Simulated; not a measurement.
# Random alloy of the monoclinic HfO2-TiO2 line, x = 0.1875 (96 atoms): from LDA to hybrid functionals, part 3 of 3

What does exact exchange change in random alloy of the monoclinic HfO2-TiO2 line, x = 0.1875 (96 atoms)?

Kohn-Sham DFT, PBE, PAW (set soft_2), plane waves.

The cell: 26 Hf, 6 Ti and 64 O. The host structure and its lattice constant were typed by rule, without a check against the phase diagram. Only the Γ point is sampled, in a cell whose shortest periodic width is 10 Å. The levels lack spin–orbit coupling.

So far. Step 6 (Functional PBEsol): Forces differ from the reference by 48 meV/Å r.m.s., 7.7 % of their size; the pressure by -7.4 GPa and the gap by -0.018 eV. Step 7 (A run with a doubtful setting): The fault in the input: a cutoff far too low (basis.ecutwfc = "120 eV"). The fix is to take out basis.ecutwfc.

## Step 8: All settings compared

Differences are against the plane-wave reference (Kohn-Sham DFT, PBE, PAW (set soft_2), plane waves), whose r.m.s. force component is 0.620 eV/Å. Times are for 4 threads of AMD EPYC 9B45 (Zen 5), shared host. The reference's time includes grids, which some other runs skip.

```tsv
run	Δ force, r.m.s. (meV/Å)	share of r.m.s. force (%)	Δ pressure (GPa)	Δ gap (eV)	cycles	time	host memory (GiB)
reference	-	-	-	-	12	18 s	2.2
functional HSE06	102	16.4	-6.14	1.47	29	5 min	5.4
functional r2SCAN (500 eV)	37.7	6.08	-5.57	0.307	12	25 s	3.8
functional LDA	90.4	14.6	-13.6	-0.0661	13	13 s	2.1
functional PBEsol	48.0	7.74	-7.41	-0.0177	13	14 s	2.2
```

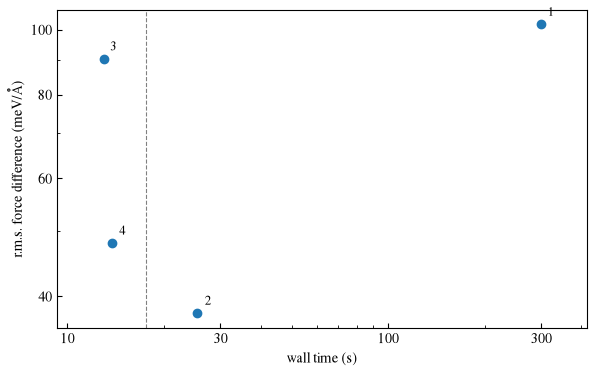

Force difference from the reference against wall time; the dashed line marks the reference's time. Points: 1 functional HSE06; 2 functional r2SCAN (500 eV); 3 functional LDA; 4 functional PBEsol.

## Step 9: What the reference run shows

With the settings judged, the reference run is read for its physics.

Neighbours are counted within 2.82 Å (O-Hf), 2.64 Å (O-Ti).

Length of the force by element and coordination:

```tsv
element	coordination	atoms	mean length of the force (eV/Å)	spread	least	most
Hf	all	26	1.00	0.369	0.387	1.77
O	all	64	0.938	0.523	0.134	2.54
O	3	32	1.02	0.616	0.174	2.54
O	4	32	0.859	0.394	0.134	1.73
Ti	all	6	1.06	0.277	0.548	1.45
```

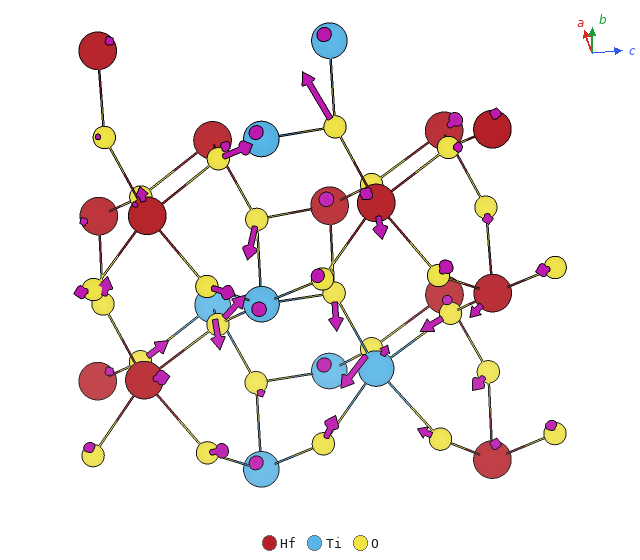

Forces as arrows; the longest in the cell is 2.54 eV/Å. Drawn is a slice 4 Å thick, seen at a slant to the bc plane.

Löwdin charges by element and coordination (they lack the spilled electrons, 0.031 e an atom on average):

```tsv
element	coordination	atoms	mean charge (e)	spread	least	most
Hf	all	26	1.41	0.0075	1.39	1.42
O	all	64	-0.660	0.0255	-0.697	-0.618
O	3	32	-0.635	0.0083	-0.648	-0.618
O	4	32	-0.684	0.0064	-0.697	-0.671
Ti	all	6	1.43	0.0042	1.42	1.43
```

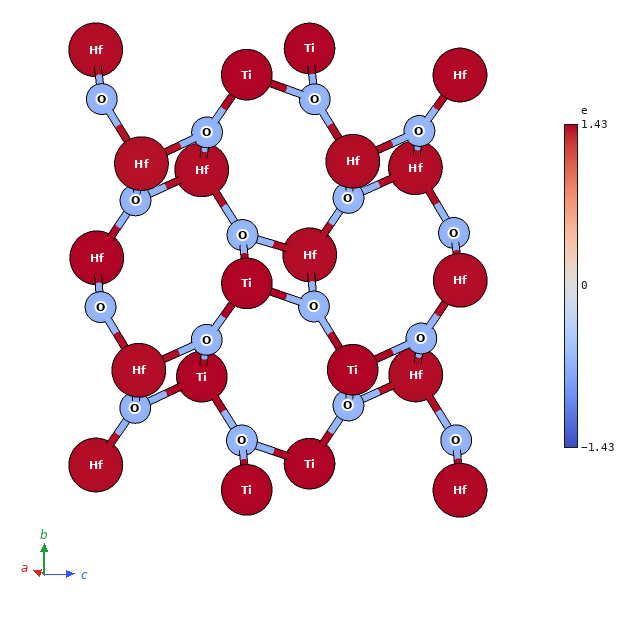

Atoms coloured by Löwdin charge. Drawn is a stretch of 9 Å of the 10 Å that the cell measures along c and a slice 4 Å thick, seen along the normal of the bc plane.

States in the cell by windows of 1 eV, zero at the Fermi level; the larger projections on atomic orbitals stand beside the total:

```tsv
from (eV)	to (eV)	total	O p	Hf d	Hf f	Ti d
-14	-11	0.0	0.0	0.0	0.0	0.0
-11	-10	302.8	1.2	0.1	301.0	0.0
-10	-9	61.3	0.2	0.0	60.8	0.0
-9	-6	0.0	0.0	0.0	0.0	0.0
-6	-5	11.9	8.2	2.3	0.0	0.2
-5	-4	74.8	52.9	15.5	0.2	2.5
-4	-3	66.6	49.6	10.2	0.3	3.0
-3	-2	81.4	67.0	7.9	0.4	2.7
-2	-1	89.3	77.5	6.3	0.4	2.6
-1	0	59.6	55.4	1.9	0.2	1.0
0	1	0.4	0.4	0.0	0.0	0.0
1	2	0.1	0.0	0.0	0.0	0.1
2	3	27.0	3.5	0.8	0.0	22.1
3	4	21.2	3.4	1.4	0.0	14.9
4	5	25.6	4.1	12.7	0.0	7.2
```

The curve was stored every 0.100 eV, coarse against its broadening of 0.08 eV, so these counts are rough.

With fixed occupations the program's Fermi level is the highest filled level; weight inside the gap is the broadening of levels at its edges.

Between -26 and -14 eV lie 128 more states.

The stored curve holds about 876 of the 1132 electrons; the rest, give or take the few that broadening carries across the Fermi level, lie in deeper levels below its range.

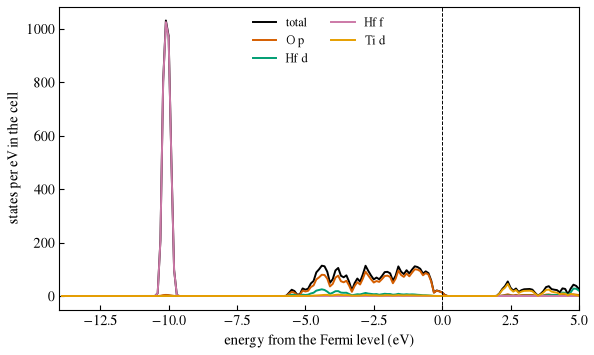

Total and projected density of states, with the broadening of the input.

The levels nearest the highest filled one (over half full), pooled over k-points and spins:

```tsv
level less the highest filled one (eV)	occupation
-0.436	2
-0.416	2
-0.395	2
-0.198	2
-0.143	2
0	2
2.15	0
2.23	0
2.28	0
2.36	0
2.38	0
2.41	0
```

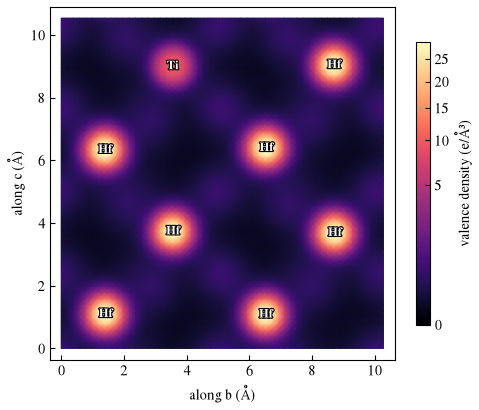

Valence density in the bc plane at fractional x = 0.135, with atoms of Hf and Ti within 0.2 Å of it. It is the smooth field of the valence electrons, not physical close to the nuclei. The map starts off the cell's origin, so that atoms lie inside it. The colour scale is stretched toward low values.

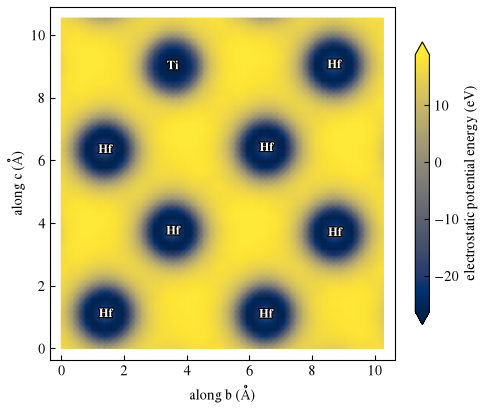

Electrostatic potential energy in the bc plane at fractional x = 0.135, with atoms of Hf and Ti within 0.2 Å of it. With pseudopotentials it is smooth inside the atoms' cores, unlike the true potential. The map starts off the cell's origin, so that atoms lie inside it.

Mean Löwdin charges: Hf +1.41, O -0.66, Ti +1.43 e. The largest share in the top eV of filled states is O p (94 % of the projected weight), and in the lowest eV of empty states Ti d (82 % of the projected weight).

## Step 10: Distances and neighbours

These statistics describe the geometry on which the runs were made.

Density 9.08 g/cm³, 11.34 Å³ an atom.

Pair distribution functions g(r), in bins of 0.2 Å:

```tsv
r (Å)	total	O-O	O-Hf	O-Ti	Hf-Hf	Hf-Ti	Ti-Ti
1.90	0.22	0.00	0.47	0.58	0.00	0.00	0.00
2.10	3.30	0.00	7.54	6.92	0.00	0.00	0.00
2.30	1.12	0.00	2.44	2.94	0.00	0.00	0.00
2.50	0.97	2.19	0.00	0.00	0.00	0.00	0.00
2.70	1.07	2.40	0.00	0.00	0.00	0.00	0.00
2.90	1.24	2.79	0.00	0.00	0.00	0.00	0.00
3.10	0.13	0.30	0.00	0.00	0.00	0.00	0.00
3.30	0.57	0.60	0.00	0.00	3.00	1.77	4.36
3.50	1.20	0.81	0.52	0.54	5.04	6.70	2.05
3.70	1.14	0.91	1.62	1.71	0.00	0.00	0.00
3.90	1.46	1.09	1.46	1.18	3.33	2.18	6.33
4.10	0.90	1.38	0.54	0.54	0.32	0.69	0.00
4.30	0.97	0.32	1.85	1.96	0.00	0.00	0.00
4.50	1.35	0.53	2.33	2.42	0.69	0.55	1.18
4.70	0.67	1.07	0.44	0.40	0.00	0.00	0.00
4.90	0.82	0.26	1.58	1.61	0.00	0.00	0.00
5.10	1.03	1.54	0.27	0.26	2.05	2.12	1.81
5.30	1.23	1.94	0.56	0.75	0.92	1.20	0.00
5.50	1.00	1.12	1.16	0.97	0.00	0.00	0.00
5.70	1.07	0.87	1.06	1.11	1.86	2.17	0.73
5.90	0.82	0.77	0.84	0.81	0.89	0.97	0.69
6.10	0.93	1.21	0.66	0.72	0.89	0.74	0.65
6.30	0.94	1.41	0.39	0.34	1.27	1.20	2.42
6.50	1.08	0.42	1.56	1.52	1.79	2.03	1.15
6.70	1.04	1.18	0.92	0.87	1.00	1.05	0.53
6.90	0.97	0.34	1.78	1.79	0.25	0.30	0.00
7.10	0.57	0.64	0.53	0.61	0.38	0.59	0.00
7.30	1.48	1.59	1.16	1.11	2.22	2.82	0.00
```

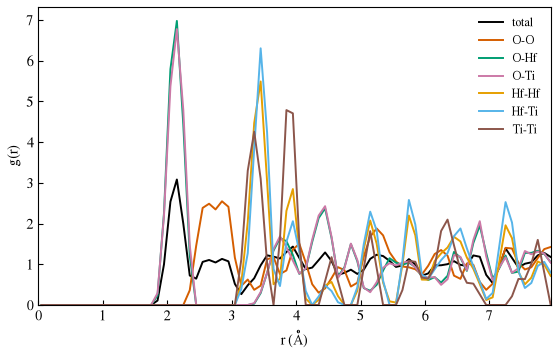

Pair distribution functions, lightly smoothed.

Bonds by pair of elements; cutoffs follow the first minimum of g(r), held within bounds set by covalent radii, and pairs that aren't listed don't count as bonded:

```tsv
pair A-B	cutoff (Å)	bonds	mean length (Å)	spread (Å)	shortest (Å)	B about A	A about B
O-Hf	2.82	182	2.13	0.079	1.98	2.84	7
O-Ti	2.64	42	2.13	0.084	1.99	0.656	7
```

How many atoms have how many bonded neighbours:

```tsv
element	mean	3	4	7
Hf	7	0	0	26
O	3.5	32	32	0
Ti	7	0	0	6
```

For some of the pairs, g(r) has its first main peak near 2.13 Å (O-Hf), 2.13 Å (O-Ti), 3.41 Å (Hf-Hf) and 3.44 Å (Hf-Ti). Counting bonds as in the table, all Hf atoms have 7, 50 % of O atoms have 3 and as many 4 and all Ti atoms have 7 bonded neighbours.

A closer look about O89, whose charge lies farthest from its element's mean: 13 atoms, nearest first, numbered in the order of the input, with positions taken from that point.

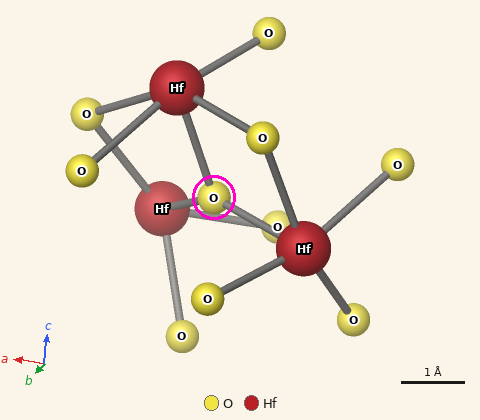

The atoms of the table, within 3.0 Å (arrows a, b, c point along x, y, z); some may hide others; the central atom is ringed.

```tsv
atom	x	y	z	distance (Å)	bonds	Löwdin charge (e)	Fx	Fy	Fz (eV/Å)
O89	0.00	0.00	0.00	0.00	3	-0.62	-0.71	0.11	-0.45
Hf85	1.09	-1.49	-0.72	1.98	7	1.41	1.38	-0.93	0.20
Hf38	-1.73	1.06	-0.31	2.05	7	1.41	-1.10	-0.40	-0.09
Hf88	0.68	0.65	1.86	2.09	7	1.41	1.04	-0.45	0.74
O95	2.28	-0.47	0.89	2.49	4	-0.69	0.18	0.02	0.12
O43	-0.99	1.71	1.56	2.52	3	-0.62	-0.33	0.25	0.28
O42	-0.55	2.51	-0.99	2.75	3	-0.63	1.28	1.96	-0.99
O92	-0.42	-0.88	2.58	2.76	3	-0.64	-0.53	-0.12	-0.06
O80	0.42	-0.90	-2.59	2.77	3	-0.63	-1.56	-0.45	-0.73
O18	-0.59	-2.62	-1.02	2.87	3	-0.62	-1.18	-0.70	-0.19
O93	1.76	2.19	0.68	2.89	4	-0.68	-0.12	0.38	-0.66
O46	-2.39	-0.39	-1.73	2.98	4	-0.70	0.76	-0.45	-0.06
O47	-2.80	-0.49	0.89	2.98	4	-0.69	-0.47	0.99	0.30
```

The column of bonds counts only the pairs O-Hf within 2.82 Å, O-Ti within 2.64 Å; other neighbours, such as metal atoms beside each other in a compound, aren't counted, and periodic images can show an atom twice.

## Step 11: Results

| Item | Value |
| --- | --- |
| free energy per atom | -4794.0628 eV/atom |
| density | 9.082 g/cm³ |
| pressure | 4.216 GPa |
| r.m.s. force component | 0.6201 eV/Å |
| gap (highest filled to lowest empty level) | 2.149 eV |
| wall time of the 6 DFT runs | 6.2 min |

**Reading.** In order of size, the gap is 2.08 eV (LDA), 2.13 eV (PBEsol), 2.15 eV (PBE), 2.46 eV (r2SCAN) and 3.62 eV (HSE06). Among the changes of functional, dispersion, potentials or spin set against this reference, functional HSE06 moves the forces most, by 102 meV/Å r.m.s. (16 %). The gap changes by +1.47 eV with HSE06.

The highest filled and lowest empty levels differ by 2.15 eV at Γ alone; the mesh holds the band edges only if they fold onto it, so the gap at this level can be narrower or closed. Counting bonds as in the table, all Hf atoms have 7, 50 % of O atoms have 3 and as many 4 and all Ti atoms have 7 bonded neighbours.

What to keep in mind: The geometry was built by rule, was displaced at random and isn't relaxed at this level: its force components are 0.62 eV/Å r.m.s. The pressure of 4.2 GPa belongs to a cell and atoms that aren't relaxed at this level.

[Logs are printed without paths, hosts, clocks, repeated set-up lines and the standing remarks that a program may print on its own settings, such as how far it seeks lower states.]

[Hosts, paths, dates, database ids (printed as entryN), source tags and the programs' standing remarks are cut or masked in the printed files.]
